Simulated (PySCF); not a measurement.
# Run report: C$_{5}$H$_{8}$N$_{2}$, NMR shielding calculation

The run: NMR shielding calculation of C$_{5}$H$_{8}$N$_{2}$ (1,5-dimethylimidazole), SMILES Cc1cncn1C. Method and program: GIAO KT2/pcSseg-1 NMR shielding, non-relativistic, gas phase (PySCF 2.14.0).

The geometry comes from this level: GFN2-xTB, MD frame at 4350 fs, 600 K. Figures and captions count atoms from 1; the log counts them from 0 in places.

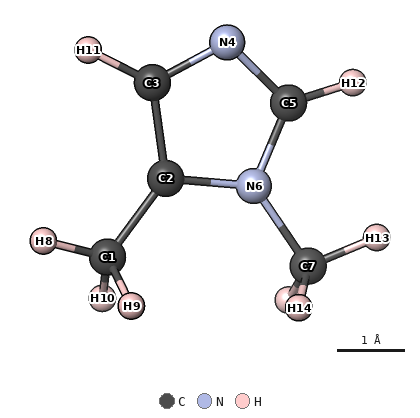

Fig. 1: The structure (ball-and-stick view, seen at a tilt; atoms are numbered from 1 in the order of the input). Bond lengths as drawn: C–C 1.47 Å, C–H 1.06 to 1.15 Å and C–N 1.28 to 1.47 Å.

The input
```
{"job": {"kind": "nmr", "xc": "KT2", "basis": "pcSseg-1", "pop": false}, "charge": 0, "multiplicity": 1}
C     -1.512694     2.387038     8.069701
C     -0.539720     2.785482     7.042119
C      0.286511     3.975080     6.795311
N      1.043179     3.782232     5.786007
C      0.589920     2.633435     5.180885
N     -0.277205     1.976579     5.984260
C     -0.749839     0.610040     5.700659
H     -1.442576     3.047289     8.927949
H     -1.155502     1.429165     8.565429
H     -2.599571     2.166004     7.750282
H      0.310691     4.879291     7.423060
H      0.857979     2.382655     4.169381
H     -0.144587     0.344317     4.801197
H     -0.493932     0.020813     6.540804
H     -1.857594     0.602276     5.505246
```

The first line tells a small driver script what to run in PySCF; the rest is the geometry in Å.

Command:
```bash
OMP_NUM_THREADS=1 python <driver script> task.json out
```

What the program printed
```
coarse grid: 12520 points
cycle   1  E = -309.9654132927  dE =  9.380e-01  |g| = 5.084e-01  |ddm| = 3.516e+00
cycle   2  E = -309.7482162911  dE =  2.172e-01  |g| = 1.058e+00  |ddm| = 1.829e+00
cycle   3  E = -310.0253959447  dE = -2.772e-01  |g| = 2.282e-01  |ddm| = 1.342e+00
cycle   4  E = -310.0379559377  dE = -1.256e-02  |g| = 5.052e-02  |ddm| = 2.417e-01
cycle   5  E = -310.0383290424  dE = -3.731e-04  |g| = 3.285e-02  |ddm| = 7.682e-02
cycle   6  E = -310.0385905551  dE = -2.615e-04  |g| = 9.062e-03  |ddm| = 3.811e-02
cycle   7  E = -310.0386089796  dE = -1.842e-05  |g| = 4.020e-03  |ddm| = 1.218e-02
cycle   8  E = -310.0386129766  dE = -3.997e-06  |g| = 3.816e-04  |ddm| = 4.019e-03
final grid: 121000 points
cycle   9  E = -310.0172816898  dE = -2.772e-04  |g| = 1.354e-02  |ddm| = 6.556e-02
cycle  10  E = -310.0172475499  dE =  3.414e-05  |g| = 1.720e-02  |ddm| = 3.167e-02
cycle  11  E = -310.0173271071  dE = -7.956e-05  |g| = 3.170e-03  |ddm| = 2.030e-02
cycle  12  E = -310.0173293185  dE = -2.211e-06  |g| = 1.351e-03  |ddm| = 4.490e-03
cycle  13  E = -310.0173297880  dE = -4.694e-07  |g| = 2.910e-04  |ddm| = 1.510e-03
cycle  14  E = -310.0173298053  dE = -1.736e-08  |g| = 1.007e-04  |ddm| = 3.053e-04
cycle  15  E = -310.0173298072  dE = -1.845e-09  |g| = 4.304e-05  |ddm| = 1.223e-04
cycle  16  E = -310.0173298076  dE = -4.213e-10  |g| = 1.087e-05  |ddm| = 4.101e-05
```

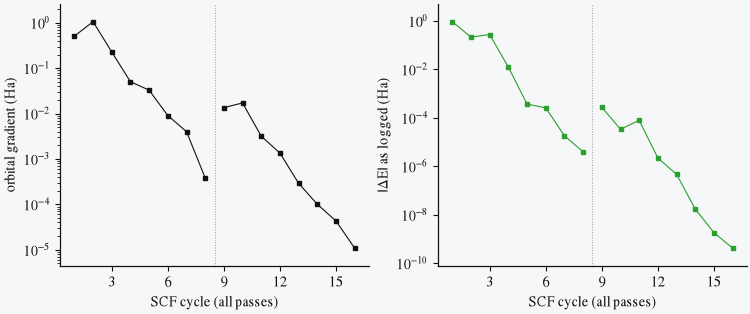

Fig. 2: Convergence of the self-consistent field: orbital gradient and size of the energy change against the SCF cycle. The dotted line marks the change from a coarse to the final integration grid. The first 8 cycles use a coarse grid, the final grid takes over at cycle 9, and the field converges after 16 cycles in all.

```
converged SCF energy = -310.0173298076

GIAO shielding tensors (ppm)
atom      isotropic    diamagn.    paramagn.     s11        s22        s33       span
  0 C      170.108     231.224     -61.116    153.007    169.808    187.510     34.503
  1 C       58.798     252.830    -194.031     -5.948     56.904    125.439    131.387
  2 C       55.724     259.518    -203.794     -8.931     62.755    113.347    122.278
  3 N      -29.460     340.656    -370.117   -232.042    -95.067    238.727    470.769
  4 C       49.740     258.496    -208.756     -8.731     74.824     83.127     91.858
  5 N       69.825     330.287    -260.462    -55.016     82.321    182.170    237.186
  6 C      146.265     256.854    -110.589    125.523    135.386    177.885     52.361
  7 H       28.698      11.102      17.596     23.933     27.653     34.509     10.575
  8 H       28.294      19.265       9.029     24.121     26.676     34.085      9.964
  9 H       27.671      22.829       4.843     23.062     25.417     34.536     11.474
 10 H       23.843      26.899      -3.056     20.850     24.020     26.658      5.808
 11 H       24.026      39.820     -15.794     20.262     25.231     26.585      6.323
 12 H       26.791      40.715     -13.924     21.323     27.297     31.753     10.429
 13 H       28.445      33.771      -5.326     24.303     27.047     33.986      9.682
 14 H       27.018      37.118     -10.100     22.914     25.221     32.920     10.007
```

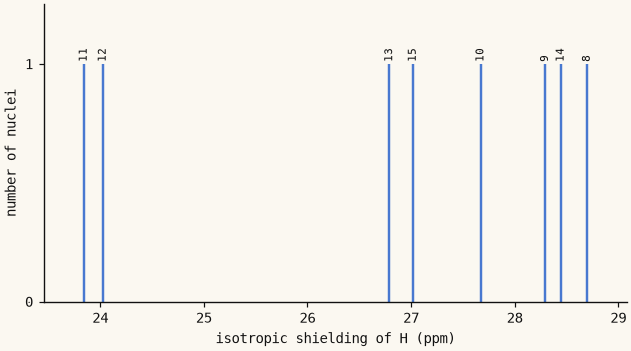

Fig. 3: Isotropic shieldings of the hydrogen nuclei in this fixed geometry, labelled by atom number; shielding grows to the right, so chemical shift grows to the left. The least shielded is H11 (23.8 ppm), the most shielded H8 (28.7 ppm).

Key numbers

| quantity | value |
| --- | --- |
| outcome | converged |
| total energy | −310.017330 hartree |
| HOMO | −4.69 eV |
| LUMO | −0.43 eV |
| dipole moment | 4.22 D |
| isotropic shielding, C | 49.7 to 170.1 ppm |
| isotropic shielding, N | −29.5 to 69.8 ppm |
| isotropic shielding, H | 23.8 to 28.7 ppm |
| hardware | 1 CPU thread, shared host |
| wall time | 27 s |
| peak memory | 0.59 GiB |

Hardware: one thread of Arm Neoverse V1. The machine was shared with other jobs.
